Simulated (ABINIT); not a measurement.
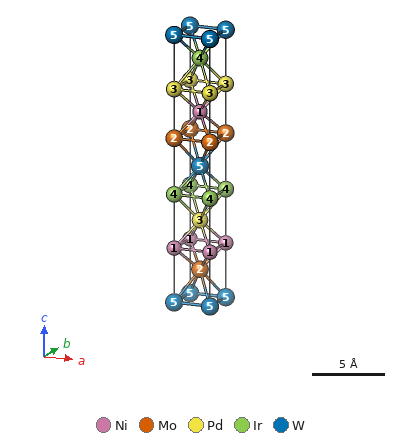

**Figure 1.** The input geometry (ball-and-stick view of the cell 2 times as large as that of the calculation, set on its symmetry axes, seen slightly off an axis; atoms are numbered from 1 in the order of the input). An atom can appear more than once, as a periodic image. Near neighbours in the periodic cell (some may lie outside the picture): Ni has 4 Mo at 2.60 Å, 4 Ni at 2.74 Å and 4 Pd at 2.67 Å; Mo has 4 Mo at 2.74 Å, 4 Ni at 2.60 Å and 4 W at 2.94 Å; Pd has 4 Ir at 2.83 Å, 4 Ni at 2.67 Å and 4 Pd at 2.74 Å; Ir has 4 Ir at 2.74 Å, 4 Pd at 2.83 Å and 4 W at 2.69 Å; W has 4 Ir at 2.69 Å, 4 Mo at 2.94 Å and 4 W at 2.74 Å.

Band-structure run, with input and output: NiMoIrPdW (part 1 of 2)

- system: NiMoIrPdW (5 atoms in the cell)
- method: Kohn-Sham DFT of a periodic cell, PBE, unnamed-code PAW PBE generated set soft_1, frozen core (ABINIT 10.8.3)

The structure was built on a prototype by a generator; it need not be a known phase. The run did not end well.

### Input
```
ndtset 2

pp_dirpath "./"
pseudos "Ni.GGA_PBE-dft_soft_1.xml, Mo.GGA_PBE-dft_soft_1.xml, Pd.GGA_PBE-dft_soft_1.xml, Ir.GGA_PBE-dft_soft_1.xml, W.GGA_PBE-dft_soft_1.xml"

acell 3*1.0 Angstrom
rprim
    -1.3700400000     1.3700400000     9.7164700000
     1.3700400000    -1.3700400000     9.7164700000
     1.3700400000     1.3700400000    -9.7164700000
ntypat 5
znucl 28 42 46 77 74
natom 5
typat 1 2 3 4 5
xred
     0.1986200000     0.1986200000     0.0000000000
     0.6092200000     0.6092200000     0.0000000000
     0.7931000000     0.7931000000     0.0000000000
     0.3994400000     0.3994400000     0.0000000000
     0.9956500000     0.9956500000     0.0000000000

ecut 15.4
pawecutdg 30.8
pawxcdev 0
pawovlp 30

ixc 11

occopt 3
tsmear 0.05 eV

nsppol 2
spinat
     0.0000000000     0.0000000000     1.0000000000
     0.0000000000     0.0000000000     1.0000000000
     0.0000000000     0.0000000000     0.0000000000
     0.0000000000     0.0000000000     0.6000000000
     0.0000000000     0.0000000000     0.0000000000

nstep 100

iomode 3
prtwf 0
prteig 0
prtebands 0
enunit 1
prtden1 1
prtvha1 1
prtvclmb1 1
prtpot1 1

kptopt1 1
ngkpt1 9 9 9
nshiftk1 1
shiftk1 0.0 0.0 0.0
nband1 50
tolvrs1 1.0e-9

iscf2 -2
getden2 1
nband2 56
nbdbuf2 4
tolwfr2 1.0e-11
kptopt2 -10
ndivsm2 6
prteig2 1
prtvol2 -3
kptbounds2
     0.0000000000     0.0000000000     0.0000000000
    -0.5000000000     0.5000000000     0.0000000000
    -0.5000000000     0.5000000000    -0.0099407573
    -0.2549703786     0.2549703786    -0.2549703786
     0.0000000000     0.0000000000     0.0000000000
     0.5000000000     0.5000000000    -0.5000000000
     0.2549703786     0.7450296214    -0.7450296214
     0.0000000000     0.5000000000    -0.5000000000
    -0.2500000000     0.7500000000    -0.2500000000
     0.0099407573     0.9900592427    -0.5000000000
     0.5000000000     0.5000000000    -0.5000000000
```

Run as:
```bash
mpirun --bind-to none -np 4 abinit run.abi > log 2>&1
```

### The program's output
```
.Version 10.8.3 of ABINIT
 DATASET    1 : space group I4 m m (#107); Bravais tI (body-center tetrag.)
================================================================================
 Values of the parameters that define the memory need for DATASET  1.
     intxc =       0    ionmov =       0      iscf =      17    lmnmax =      31
     lnmax =       9     mgfft =      72  mpssoang =       4    mqgrid =    3001
     natom =       5  nloc_mem =       2    nspden =       2   nspinor =       1
    nsppol =       2      nsym =       8    n1xccc =       1    ntypat =       5
    occopt =       3   xclevel =       2
       mpw =        1456          nfft =      373248          nkpt =          75
Pmy_natom=         2
 PAW method is used; the additional fine FFT grid is defined by:
   mgfftf=        96    nfftf =    884736
================================================================================
================================================================================

 DATASET    2 : space group I4 m m (#107); Bravais tI (body-center tetrag.)
================================================================================
 Values of the parameters that define the memory need for DATASET  2.
     intxc =       0    ionmov =       0      iscf =      -2    lmnmax =      31
     lnmax =       9     mgfft =      72  mpssoang =       4    mqgrid =    3001
     natom =       5  nloc_mem =       2    nspden =       2   nspinor =       1
    nsppol =       2      nsym =       8    n1xccc =       1    ntypat =       5
    occopt =       3   xclevel =       2
       mpw =        1464          nfft =      373248          nkpt =        1575
Pmy_natom=         2
 PAW method is used; the additional fine FFT grid is defined by:
   mgfftf=        96    nfftf =    884736
================================================================================
================================================================================

--------------------------------------------------------------------------------
------------- Echo of variables that govern the present computation ------------
--------------------------------------------------------------------------------
 -outvars: echo values of preprocessed input variables --------
            acell      1.8897261259E+00  1.8897261259E+00  1.8897261259E+00 Bohr
              amu      5.86900000E+01  9.59400000E+01  1.06420000E+02
                       1.92220000E+02  1.83850000E+02
             ecut      1.54000000E+01 Hartree
           enunit           1
           getden1          0
           getden2          1
             iscf1         17
             iscf2         -2
              ixc          11
           jdtset        1    2
           kptopt1          1
           kptopt2        -10
         kptrlatt        9    0    0      0    9    0      0    0    9
          kptrlen1     4.66020069E+01
          kptrlen2     3.00000000E+01
            natom           5
            nband1         50
            nband2         56
           nbdbuf1          0
           nbdbuf2          4
           ndtset           2
           ndivsm1          0
           ndivsm2          6
            ngfft          72      72      72
          ngfftdg          96      96      96
             nkpt1         75
             nkpt2       1575
           nspden           2
           nsppol           2
            nstep         100
             nsym           8
           ntypat           5
           occopt           3
        pawecutdg      3.08000000E+01 Hartree
          pawovlp      3.0000000000E+01
         pawxcdev           0
        prtebands           0
           prteig1          0
           prteig2          1
           prtpot1          1
           prtpot2          0
         prtvclmb1          1
         prtvclmb2          0
           prtvha1          1
           prtvha2          0
           prtvol1          0
           prtvol2         -3
            prtwf           0
            rprim     -1.3700400000E+00  1.3700400000E+00  9.7164700000E+00
                       1.3700400000E+00 -1.3700400000E+00  9.7164700000E+00
                       1.3700400000E+00  1.3700400000E+00 -9.7164700000E+00
           shiftk1     0.00000000E+00  0.00000000E+00  0.00000000E+00
           shiftk2     5.00000000E-01  5.00000000E-01  5.00000000E-01
          spgroup         107
           spinat      0.0000000000E+00  0.0000000000E+00  1.0000000000E+00
                       0.0000000000E+00  0.0000000000E+00  1.0000000000E+00
                       0.0000000000E+00  0.0000000000E+00  0.0000000000E+00
                       0.0000000000E+00  0.0000000000E+00  6.0000000000E-01
                       0.0000000000E+00  0.0000000000E+00  0.0000000000E+00
           tolvrs1     1.00000000E-09
           tolvrs2     0.00000000E+00
           tolwfr1     0.00000000E+00
           tolwfr2     1.00000000E-11
           tsmear      1.83746611E-03 Hartree
            typat      1  2  3  4  5
           useylm           1
           xangst      1.4760387368E-17 -2.3466499391E-17  3.8597705428E+00
                      -4.4374451807E-18 -2.2266499874E-17  1.1838935707E+01
                       2.6317368563E-17 -6.1081327105E-17  1.5412264714E+01
                       4.5272527332E-17 -6.2781183995E-17  7.7622935536E+00
                      -1.1362778670E-16  6.9985452419E-17  1.9348406711E+01
            xcart      2.7893089637E-17 -4.4345256983E-17  7.2939092347E+00
                      -8.3855560903E-18 -4.2077586544E-17  2.2372346108E+01
                       4.9732618940E-17 -1.1542697964E-16  2.9124959289E+01
                       8.5552677685E-17 -1.1863924361E-16  1.4668608925E+01
                      -2.1472539716E-16  1.3225333787E-16  3.6563189656E+01
             xred      1.9862000000E-01  1.9862000000E-01 -3.1773203786E-18
                       6.0922000000E-01  6.0922000000E-01 -9.7456808029E-18
                       7.9310000000E-01  7.9310000000E-01 -1.2687205681E-17
                       3.9944000000E-01  3.9944000000E-01 -6.3898341156E-18
                       9.9565000000E-01  9.9565000000E-01 -1.5927394195E-17
            znucl       28.00000   42.00000   46.00000   77.00000   74.00000

================================================================================

 chkinp: Checking input parameters for consistency, jdtset=   1.

 chkinp: Checking input parameters for consistency, jdtset=   2.

================================================================================
== DATASET  1 ==================================================================

--- !DatasetInfo
iteration_state: {dtset: 1, }
dimensions: {natom: 5, nkpt: 75, mband: 50, nsppol: 2, nspinor: 1, nspden: 2, mpw: 1456, }
cutoff_energies: {ecut:  15.4, pawecutdg:  30.8, }
electrons: {nelect:   8.10000000E+01, charge:   0.00000000E+00, occopt:   3.00000000E+00, tsmear:   1.83746611E-03, }
meta: {optdriver: 0, ionmov: 0, optcell: 0, iscf: 17, paral_kgb: 0, }
...

 Exchange-correlation functional for the present dataset will be:
  GGA: Perdew-Burke-Ernzerhof functional - ixc=11
  J.P.Perdew, K.Burke, M.Ernzerhof, PRL 77, 3865 (1996)

 Real(R)+Recip(G) space primitive vectors, cartesian coordinates (Bohr,Bohr^-1):
 R(1)= -2.5890004  2.5890004 18.3614672  G(1)=  0.0000000  0.1931247  0.0272309
 R(2)=  2.5890004 -2.5890004 18.3614672  G(2)=  0.1931247  0.0000000  0.0272309
 R(3)=  2.5890004  2.5890004-18.3614672  G(3)=  0.1931247  0.1931247  0.0000000
 Unit cell volume ucvol=  4.9230200E+02 bohr^3
 Angles (23,13,12)=  1.64103408E+02  1.64103408E+02  2.25544844E+01 degrees

 Coarse grid specifications (used for wave-functions):

 getcut: wavevector=  0.0000  0.0000  0.0000  ngfft=  72  72  72
         ecut(hartree)=     15.400   => boxcut(ratio)=   2.18011

 Fine grid specifications (used for densities):

 getcut: wavevector=  0.0000  0.0000  0.0000  ngfft=  96  96  96
         ecut(hartree)=     30.800   => boxcut(ratio)=   2.05270

--- Pseudopotential description ------------------------------------------------
- pspini: atom type   1  psp file is ./Ni.GGA_PBE-dft_soft_1.xml
 Pseudopotential format is: paw10
 basis_size (lnmax)=  9 (lmn_size= 31), orbitals=   0   0   0   1   1   2   2   2   3
 Spheres core radius: rc_sph= 2.61160150
 Shapefunction is NUMERIC type: directly read from atomic data file
 Radius for shape functions =  2.61160150
 Compensation charge density is not taken into account in XC energy/potential

- pspini: atom type   2  psp file is ./Mo.GGA_PBE-dft_soft_1.xml
 Pseudopotential format is: paw10
 basis_size (lnmax)=  8 (lmn_size= 26), orbitals=   0   0   0   1   1   2   2   3
 Spheres core radius: rc_sph= 2.63805767
 Shapefunction is NUMERIC type: directly read from atomic data file
 Radius for shape functions =  2.63805767
 Compensation charge density is not taken into account in XC energy/potential

- pspini: atom type   3  psp file is ./Pd.GGA_PBE-dft_soft_1.xml
 Pseudopotential format is: paw10
 basis_size (lnmax)=  7 (lmn_size= 25), orbitals=   0   0   1   1   2   2   3
 Spheres core radius: rc_sph= 2.63805767
 Shapefunction is NUMERIC type: directly read from atomic data file
 Radius for shape functions =  2.63805767
 Compensation charge density is not taken into account in XC energy/potential

- pspini: atom type   4  psp file is ./Ir.GGA_PBE-dft_soft_1.xml
 Pseudopotential format is: paw10
 basis_size (lnmax)=  8 (lmn_size= 26), orbitals=   0   0   0   1   1   2   2   3
 Spheres core radius: rc_sph= 2.63805767
 Shapefunction is NUMERIC type: directly read from atomic data file
 Radius for shape functions =  2.63805767
 Compensation charge density is not taken into account in XC energy/potential

- pspini: atom type   5  psp file is ./W.GGA_PBE-dft_soft_1.xml
 Pseudopotential format is: paw10
 basis_size (lnmax)=  8 (lmn_size= 26), orbitals=   0   0   0   1   1   2   2   3
 Spheres core radius: rc_sph= 2.63805767
 Shapefunction is NUMERIC type: directly read from atomic data file
 Radius for shape functions =  2.63805767
 Compensation charge density is not taken into account in XC energy/potential

   1.52512889E+04                                ecore*ucvol(ha*bohr**3)
--------------------------------------------------------------------------------

================================================================================

--- !BeginCycle
iteration_state: {dtset: 1, }
solver: {iscf: 17, nstep: 100, nline: 4, wfoptalg: 10, }
tolerances: {tolvrs: 1.00E-09, }
...
```

Run time: the PBE band structure behind this (5 atoms in its input) was stopped at its time limit after 1.8 h of wall time on 4 MPI ranks of Arm Neoverse V1. The host was shared with other jobs.
